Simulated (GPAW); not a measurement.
## Run report: NH$_{3}$S, geometry relaxation (part 1 of 4)

- system: NH$_{3}$S (Thiohydroxylamine), SMILES NS
- method: revPBE/real-space grid, dispersion D4, scalar-relativistic datasets (GPAW 26.7.0)

The atoms were displaced at random from an optimised geometry.

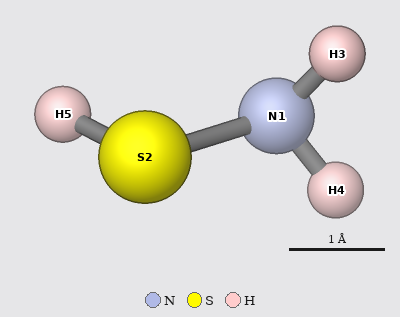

*The input geometry (ball-and-stick view, seen at a tilt; atoms are numbered from 1 in the order of the input).*

Bond lengths as drawn: H–N 1.02 Å, H–S 1.25 Å and N–S 1.69 Å.

**Key numbers**

| quantity | value |
| --- | --- |
| outcome | converged |
| energy relative to the program's reference atoms | −22.3573 eV |
| dispersion energy | −0.007134 hartree |
| largest force | 0.023 eV/Å |
| HOMO | −5.79 eV |
| LUMO | −1.33 eV |
| dipole moment | 1.12 D |
| hardware | 1 thread of Arm Neoverse V2, 24 GiB of memory available, shared host |
| wall time | 4.4 min |
| peak memory | 0.65 GiB |

**Remarks**

Settings noted for this run: smear set to methfessel-paxton; width set to 0.01.

**The input (calc.py)**
```python
from ase.calculators.mixing import SumCalculator
from ase.io import write
from ase.io.zmatrix import parse_zmatrix
from ase.optimize import BFGSLineSearch
from dftd4.ase import DFTD4
from gpaw import GPAW
from gpaw.utilities.adjust_cell import adjust_cell

zmat = """
N
S 1 r2
H 1 r3 2 a3
H 1 r4 3 a4 2 d4
H 2 r5 1 a5 4 d5
"""
values = dict(r2=1.694183, r3=1.018349, a3=116.7204, r4=1.015877, a4=100.7745, d4=-123.34243, r5=1.249014, a5=98.6701, d5=-125.66468)
atoms = parse_zmatrix(zmat, defs=values)
adjust_cell(atoms, 4.5, h=0.18)

dft = GPAW(mode="fd",
           h=0.18,
           xc="revPBE",
           occupations={"name": "methfessel-paxton", "width": 0.01},
           maxiter=80,
           poissonsolver={"name": "fd"},
           symmetry="off",
           txt="-")
atoms.calc = SumCalculator([DFTD4(method="revPBE"), dft])

opt = BFGSLineSearch(atoms, trajectory="H3NS.traj")
converged = opt.run(fmax=0.03, steps=60)
print("Converged:", converged)
print(f"Final energy            {atoms.get_potential_energy():.5f} eV")
print(f"r(S1-N0) = {atoms.get_distance(1, 0):.4f} Ang")
print(f"r(H3-N0): {atoms.get_distance(3, 0):.4f} Ang")
write("relaxed.xyz", atoms)
```

Run as:
```bash
python calc.py > calc.log
```

**What the program printed**
```
__  _  _
 | _ |_)|_||  |
 |__||  | ||/\| - 26.7.0

units:  Angstrom and eV
cores:  1
OpenMP: False

Versions:
  Python: 3.12.14
  ASE:    3.29.0
  Numpy:  2.5.5
  Scipy:  1.18.1
  Libxc:  7.0.0

        _gpaw.cpython-312-aarch64-linux-gnu.so

Input parameters:
  mode=FD(),
  h=0.18,
  maxiter=80,
  occupations=Occupations(name='methfessel-paxton', width=0.01),
  poissonsolver=PoissonSolver(name='fd'),
  symmetry=Symmetry(point_group=False, time_reversal=False),
  xc=XC(name='revPBE')

Diagonalizing LCAO Hamiltonian
Converting LCAO to fd mode
        .---------------------------.
       /|                           |
      / |                           |
     /  |                           |
    /   |                           |
   /    |                           |
  /     |                           |
 *      |                           |
 |      |                           |
 |      |                           |
 |      |       H    H              |
 |      |        N   S              |
 |      |      H                    |
 |      |                           |
 |      .---------------------------.
 |     /                           /
 |    /                           /
 |   /                           /
 |  /                           /
 | /                           /
 |/                           /
 *---------------------------*

Atoms  # Å, Bohr magnetons
|   | symbol |        x |        y |        z |    initial magnetic moments |
|---|--------|----------|----------|----------|-----------------------------|
| 0 |      N | 5.047711 | 5.233155 | 5.630749 | ( 0.0000,  0.0000,  0.0000) |
| 1 |      S | 6.741894 | 5.233155 | 5.630749 | ( 0.0000,  0.0000,  0.0000) |
| 2 |      H | 4.589824 | 6.142756 | 5.630749 | ( 0.0000,  0.0000,  0.0000) |
| 3 |      H | 4.643154 | 4.816886 | 4.797046 | ( 0.0000,  0.0000,  0.0000) |
| 4 |      H | 6.930176 | 4.657244 | 6.722954 | ( 0.0000,  0.0000,  0.0000) |

Unit cell  # Å
| periodic |         x |         y |         z |   lengths |    angles |
|----------|-----------|-----------|-----------|-----------|-----------|
|       no | 11.520000 |  0.000000 |  0.000000 | 11.520000 | 90.000000 |
|       no |  0.000000 | 10.800000 |  0.000000 | 10.800000 | 90.000000 |
|       no |  0.000000 |  0.000000 | 11.520000 | 11.520000 | 90.000000 |

Number of symmetries: 1
Symmetry operations  # r_c * U_cc + t_c -> r_c
|   | kind |            matrix            |
|---|------|------------------------------|
| 0 |  E   |  1, 0, 0,  0, 1, 0,  0, 0, 1 |

BZ-sampling:
  Number of BZ points: 1
  Number of IBZ points: 1

  Monkhorst-Pack size: [1, 1, 1]
  Monkhorst-Pack shift: [0, 0, 0]

K-points  # in reciprocal-cell coordinates
|   |                                coordinates |     weight |
|---|--------------------------------------------|------------|
| 0 | (  0.00000000,   0.00000000,   0.00000000) | 1.00000000 |

Uniform wave function grid shape: (np.int64(63), np.int64(59), np.int64(63))
Spin-components: 1 (collinear spins)
Bands:           11
Projectors:      19
Spin-degeneracy: 2
Datatype:        float64

  Storage: CPU
  Wave functions: 20_607_048 bytes (20_607_048 per core)

Parallelization:
  kpt:    1
  domain: 1
  band:   1

Density:
  Valence electrons: 14.0
  Components: 1
  Grid points: [64 60 64]
  Charge: 0.0  # |e|

Potential:
  Grid points: [64 60 64]

species:
  N:
    name:    Nitrogen
    Z:       7.0
    valence: 5
    core:    2
    charge:  0.0  # [|e|]
    file:    N.revPBE.gz
    compensation charges:
      type: gauss
      rc: 0.18  # [Å]
      lmax: 2
    cutoffs:
      filter: 1.11  # [Å]
      core: 0.96  # [Å]
    projectors
    | kind |    occ | energy [eV] | rcut [Å] |
    |------|--------|-------------|----------|
    |   2s |  2.000 |     -18.619 |    0.603 |
    |   2p |  3.000 |      -7.035 |    0.529 |
    |    s |        |       8.592 |    0.603 |
    |    p |        |      20.177 |    0.529 |
    |    d |        |       0.000 |    0.577 |

    Using partial waves for N as LCAO basis

  S:
    name:    Sulfur
    Z:       16.0
    valence: 6
    core:    10
    charge:  0.0  # [|e|]
    file:    S.revPBE.gz
    compensation charges:
      type: gauss
      rc: 0.24  # [Å]
      lmax: 2
    cutoffs:
      filter: 1.77  # [Å]
      core: 1.66  # [Å]
    projectors
    | kind |    occ | energy [eV] | rcut [Å] |
    |------|--------|-------------|----------|
    |   3s |  2.000 |     -17.230 |    0.974 |
    |   3p |  4.000 |      -6.978 |    0.979 |
    |    s |        |       9.981 |    0.974 |
    |    p |        |      20.234 |    0.979 |
    |    d |        |       0.000 |    0.900 |

    Using partial waves for S as LCAO basis

  H:
    name:    Hydrogen
    Z:       1.0
    valence: 1
    core:    0
    charge:  0.0  # [|e|]
    file:    H.revPBE.gz
    compensation charges:
      type: gauss
      rc: 0.15  # [Å]
      lmax: 2
    cutoffs:
      filter: 0.85  # [Å]
      core: 0.53  # [Å]
    projectors
    | kind |    occ | energy [eV] | rcut [Å] |
    |------|--------|-------------|----------|
    |   1s |  1.000 |      -6.547 |    0.476 |
    |    s |        |      20.664 |    0.476 |
    |    p |        |       0.000 |    0.476 |

    Using partial waves for H as LCAO basis

Reference energy: -12381.520621  # eV

eigensolver:
  PPCG
  Converge bands: occupied
  niter=2

density mixing:
  MSR1-Mixer
  Pratt-step length: 0.05
  Maximum mixing coefficient: 0.75
  Old densities: 10
  SVD Regularization: 0.005
  Good broyden scale: 1.0
  Trust region scale: 1.0
  Backstep threshold: 4.0
  History deletion threshold: 6.0
  Fourier metric: weight=20.0, sigma=0.015

occupation numbers:
  Methfessel-Paxton:
    width: 0.0100  # eV
    order: 0

Jacobi solver with 4 multi-grid levels
    Coarsest grid: 16 x 15 x 16 points
    Stencil: 6*3+1=19 point O(h^6) finite-difference Laplacian
    Max iterations: 1000
    Tolerance: 2.000000e-10

xc functional:
  name: revPBE with 2 nearest neighbor stencil
interpolation: tri-quintic # 5. degree polynomial

Initialization done in: 4.584 s

convergence criteria:
- Maximum [total energy] change in last 3 cyles: 0.0005 eV / valence electron
- Maximum integral of absolute [dens]ity change: 0.0001 electrons / valence electron
- Maximum integral of absolute [eigenst]ate change: 4e-08 eV^2 / valence electron
maximum number of iterations: 80

SCF iterations
|iter     |     time |      energy | eigst |  dens |
|---------|----------|-------------|-------|-------|
|iter:   1| 00:00:05 |  -23.952007 | +1.20 |       |
|iter:   2| 00:00:07 |  -23.570362 | +0.08 | -0.66 |
|iter:   3| 00:00:11 |  -21.944187 | +0.47 | -0.70 |
|iter:   4| 00:00:13 |  -21.903304 | -0.24 | -1.25 |
|iter:   5| 00:00:16 |  -21.897487 | -1.02 | -1.60 |
|iter:   6| 00:00:17 |  -21.898921c| -1.92 | -2.33 |
|iter:   7| 00:00:19 |  -21.899186c| -2.76 | -2.67 |
|iter:   8| 00:00:20 |  -21.899191c| -3.52 | -3.26 |
|iter:   9| 00:00:21 |  -21.899197c| -4.32 | -3.53 |
|iter:  10| 00:00:22 |  -21.899076c| -4.99 | -4.13c|
|iter:  11| 00:00:23 |  -21.899135c| -5.72 | -4.44c|
|iter:  12| 00:00:24 |  -21.899240c| -6.42 | -4.83c|
|iter:  13| 00:00:25 |  -21.899214c| -6.96 | -5.19c|
|iter:  14| 00:00:25 |  -21.899115c| -7.43c| -5.49c|

Converged in 14 steps
SCF loop duration: 20.754 s (1.482 s/step)
Energy contributions relative to reference atoms: (reference = -12381.520621)

Energy contributions:
  Kinetic:          28.605656
  Coulomb:         -29.615516
  Zero:              0.508865
  External:          0.000000
  Xc:              -21.398120
  Entropy:           0.000000
  Spinorbit:         0.000000
  ----------------------------
  Free energy:     -21.899115
  Extrapolated:    -21.899115

dipole moment: (-0.224573, 0.060896, -0.083947)  # |e|*Ang

Fermi level: -4.389
Eigenvalues  # (at kpt = [0.000, 0.000, 0.000])
| band index |      eig [eV] | occ [0-2] |
|------------|---------------|-----------|
|          0 |       -22.630 |     2.000 |
|          1 |       -17.629 |     2.000 |
|          2 |       -12.036 |     2.000 |
|          3 |       -11.633 |     2.000 |
|          4 |        -9.711 |     2.000 |
|          5 |        -6.229 |     2.000 |
|          6 |        -5.759 |     2.000 |
|          7 |        -1.212 |     0.000 |
|          8 |        -0.230 |     0.000 |
|          9 |         0.331 |     0.000 |
|         10 |         0.547 |     0.000 |

Gap: 4.548 eV
Transition (v -> c):
  (s=0, k=0, n=6, [0.00, 0.00, 0.00]) -> (s=0, k=0, n=7, [0.00, 0.00, 0.00])
No difference between direct/indirect transitions
vacuum-level: 0.000  # V

Forces  # eV/Ang
|        x |        y |        z |
|----------|----------|----------|
| -1.41531 | -0.04669 | -0.08535 |  # N    0
|  0.24452 |  1.88721 | -3.26043 |  # S    1
|  0.51312 |  0.49720 |  0.47651 |  # H    2
|  0.32233 | -0.65657 | -0.18301 |  # H    3
|  0.34534 | -1.66618 |  3.08229 |  # H    4

Force computation time: 0.039  # s
                Step[ FC]     Time          Energy          fmax
BFGSLineSearch:    0[  0] 00:00:26      -22.094061       3.7789
        .---------------------------.
       /|                           |
      / |                           |
     /  |                           |
    /   |                           |
   /    |                           |
  /     |                           |
 *      |                           |
 |      |                           |
 |      |                           |
 |      |       H    H              |
 |      |       N    S              |
 |      |      H                    |
 |      |                           |
 |      .---------------------------.
 |     /                           /
 |    /                           /
 |   /                           /
 |  /                           /
 | /                           /
 |/                           /
 *---------------------------*

Atoms  # Å, Bohr magnetons
|   | symbol |        x |        y |        z |    initial magnetic moments |
|---|--------|----------|----------|----------|-----------------------------|
| 0 |      N | 4.973957 | 5.230500 | 5.626571 | ( 0.0000,  0.0000,  0.0000) |
| 1 |      S | 6.753763 | 5.333172 | 5.457961 | ( 0.0000,  0.0000,  0.0000) |
| 2 |      H | 4.617160 | 6.169016 | 5.655934 | ( 0.0000,  0.0000,  0.0000) |
| 3 |      H | 4.660353 | 4.782187 | 4.787375 | ( 0.0000,  0.0000,  0.0000) |
| 4 |      H | 6.948055 | 4.569114 | 6.885993 | ( 0.0000,  0.0000,  0.0000) |

Unit cell  # Å
| periodic |         x |         y |         z |   lengths |    angles |
|----------|-----------|-----------|-----------|-----------|-----------|
|       no | 11.520000 |  0.000000 |  0.000000 | 11.520000 | 90.000000 |
|       no |  0.000000 | 10.800000 |  0.000000 | 10.800000 | 90.000000 |
|       no |  0.000000 |  0.000000 | 11.520000 | 11.520000 | 90.000000 |

Initialization done in: 2.474 s

convergence criteria:
- Maximum [total energy] change in last 3 cyles: 0.0005 eV / valence electron
- Maximum integral of absolute [dens]ity change: 0.0001 electrons / valence electron
- Maximum integral of absolute [eigenst]ate change: 4e-08 eV^2 / valence electron
maximum number of iterations: 80

SCF iterations
|iter     |     time |      energy | eigst |  dens |
|---------|----------|-------------|-------|-------|
|iter:   1| 00:00:28 |  -34.414084 | +0.72 |       |
|iter:   2| 00:00:31 |  -33.482255 | -0.26 | -0.89 |
|iter:   3| 00:00:33 |  -29.501116 | +0.19 | -0.96 |
|iter:   4| 00:00:35 |  -26.086521 | -0.10 | -1.37 |
|iter:   5| 00:00:38 |  -23.097571 | -1.02 | -1.69 |
|iter:   6| 00:00:39 |  -21.843101 | -1.79 | -2.07 |
|iter:   7| 00:00:40 |  -21.549260 | -2.67 | -2.61 |
|iter:   8| 00:00:42 |  -21.512435 | -3.41 | -3.00 |
|iter:   9| 00:00:43 |  -21.518208 | -4.27 | -3.47 |
|iter:  10| 00:00:44 |  -21.520667 | -4.80 | -4.06c|
|iter:  11| 00:00:45 |  -21.521164c| -5.53 | -4.43c|
|iter:  12| 00:00:46 |  -21.521587c| -6.08 | -4.80c|
|iter:  13| 00:00:46 |  -21.521441c| -6.69 | -5.30c|
|iter:  14| 00:00:47 |  -21.521480c| -7.27 | -5.43c|
|iter:  15| 00:00:48 |  -21.521443c| -7.68c| -5.84c|

Converged in 15 steps
SCF loop duration: 19.935 s (1.329 s/step)
Energy contributions relative to reference atoms: (reference = -12381.520621)

Energy contributions:
  Kinetic:          15.699418
  Coulomb:         -19.800123
  Zero:              0.570023
  External:          0.000000
  Xc:              -17.990760
  Entropy:           0.000000
  Spinorbit:         0.000000
  ----------------------------
  Free energy:     -21.521443
  Extrapolated:    -21.521443

dipole moment: (-0.212745, 0.078483, -0.113159)  # |e|*Ang

Fermi level: -4.389
Eigenvalues  # (at kpt = [0.000, 0.000, 0.000])
| band index |      eig [eV] | occ [0-2] |
|------------|---------------|-----------|
|          0 |       -22.307 |     2.000 |
|          1 |       -16.756 |     2.000 |
|          2 |       -12.453 |     2.000 |
|          3 |       -10.195 |     2.000 |
|          4 |        -9.500 |     2.000 |
|          5 |        -6.411 |     2.000 |
|          6 |        -5.815 |     2.000 |
|          7 |        -2.027 |     0.000 |
|          8 |        -1.133 |     0.000 |
|          9 |        -0.167 |     0.000 |
|         10 |         0.585 |     0.000 |

Gap: 3.788 eV
Transition (v -> c):
  (s=0, k=0, n=6, [0.00, 0.00, 0.00]) -> (s=0, k=0, n=7, [0.00, 0.00, 0.00])
No difference between direct/indirect transitions
vacuum-level: 0.000  # V
```
